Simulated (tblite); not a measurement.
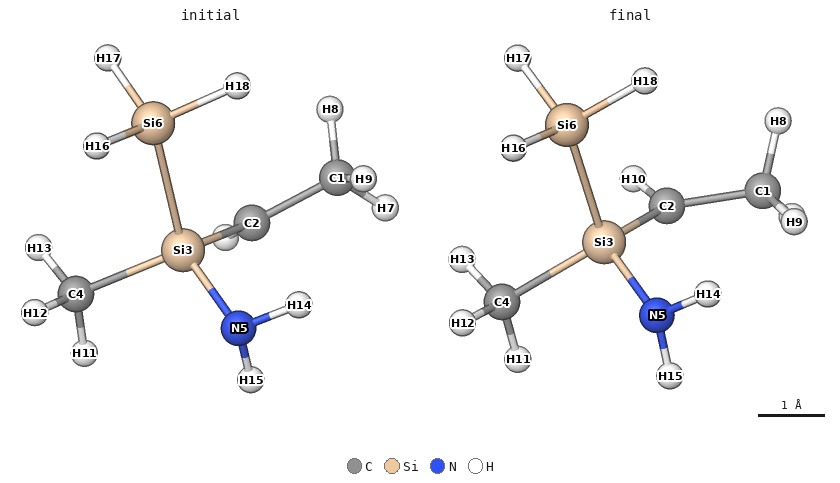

The structure of C$_{3}$H$_{12}$NSi$_{2}$ (multiplicity 2) before (left) and after (right) a relaxation, at one scale.

A ball-and-stick model, seen at a tilt.

Theory: GFN2-xTB geometry optimisation, gas phase in tblite 0.8.0. 

Summarise the run.

H10 moves most after the best rigid fit: 0.92 Å. Largest moves by element: H 0.92 Å, C 0.31 Å, N 0.25 Å, Si 0.13 Å. Near-neighbour distances that change, for instance: Si3–C4 1.852 → 1.905 Å, Si6–H16 1.500 → 1.466 Å, Si3–N5 1.703 → 1.737 Å, Si3–Si6 2.369 → 2.336 Å. Bond angles that change, for instance: C2–Si3–N5 105.8° → 116.0°, Si3–N5–H14 109.8° → 118.8°, N5–Si3–Si6 113.4° → 104.3°. Among other motions, groups turn about C2–Si3 by about 35°. Over 113 geometry steps the energy falls by 9.14 kcal/mol.

Timing: the GFN2-xTB geometry optimisation behind this (18 atoms in its input) took 0.89 s of wall time on one thread of Arm Neoverse V1, with a peak memory of 0.18 GiB. The host was shared with other jobs.
